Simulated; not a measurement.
```cif
data_structure
_symmetry_space_group_name_H-M 'P 1'
_symmetry_Int_Tables_number 1
_cell_length_a 3.6931
_cell_length_b 3.6931
_cell_length_c 7.4509
_cell_angle_alpha 90.000
_cell_angle_beta 90.000
_cell_angle_gamma 90.000
_cell_volume 101.62
loop_
_atom_site_label
_atom_site_type_symbol
_atom_site_fract_x
_atom_site_fract_y
_atom_site_fract_z
_atom_site_occupancy
Cs1 Cs 0.00000 0.00000 0.50000 1
Nb1 Nb 0.50000 0.00000 0.00000 1
Nb2 Nb 0.00000 0.50000 0.00000 1
```

Space group P4/mmm; a structure generated by program, which may or may not match a known phase; computed without spin polarisation.

The calculation used DFT PBE, scalar-relativistic, plane waves, PAW.

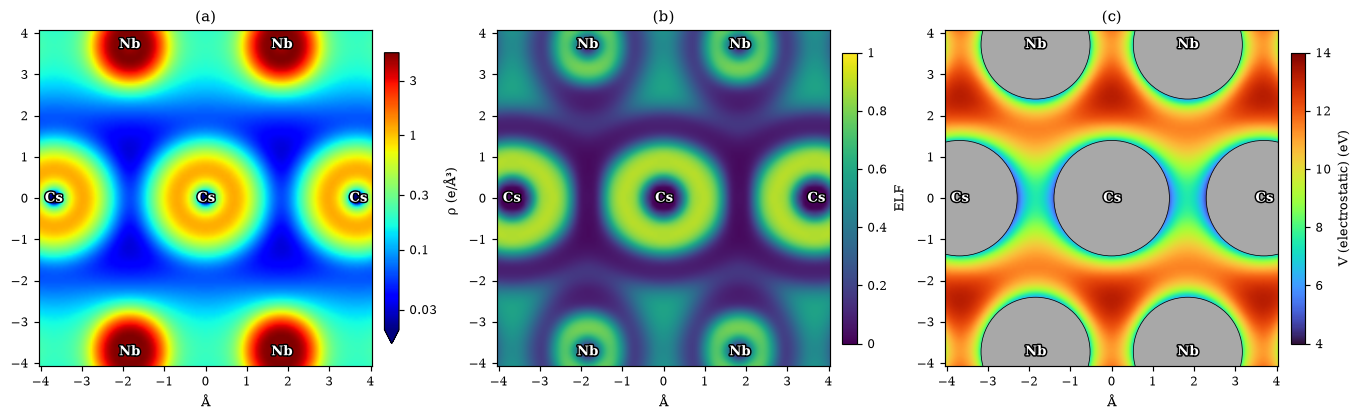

CsNb₂. (a) valence pseudo-density; (b) electron localisation function; (c) electrostatic potential energy of an electron on the (100) plane of the conventional cell. Grey discs cover the atomic cores in the potential map.

Core electrons are frozen (PAW), and the valence fields are smoothed inside the atomic spheres.

What does the map show?

- The plane passes through Cs and Nb nuclei.
- Cs–Cs (3.69 Å): the density is about 0.06 e/Å³ at the midpoint; the ELF is about 0.05 at the midpoint (no localised pair shows between them).
- Cs–Nb (4.16 Å): ρ is about 0.06 e/Å³ halfway; the ELF is about 0.15 at the midpoint; no localised pair shows between them.
- Between the atoms the lowest density in this plane is 0.03 e/Å³.
- The features right at Cs and Nb lie inside the PAW spheres, where the map follows smoothed inner orbitals and isn't to be read closely.
- Outside the cores the potential energy rises away from the atoms and is highest about 2.2 Å from the nearest atoms; its zero is arbitrary.

Does the calculation make it a metal, or give it a gap?

It is metallic or semimetallic at this level of theory: no gap opens.

Time and hardware: the PBE cell relaxation behind this (3 atoms in its input) took 2.1 min (wall time) on one thread of Intel Xeon at 2.5 GHz (Skylake/Cascade Lake), with a peak memory of 0.54 GiB. Command: `dft run input.yaml --threads 1 --pin off --max-ram 2560MiB --backend cpu --events-out ev --progress --plain --runs-dir out`. The host was shared, so the time is rough. The program was a development build.
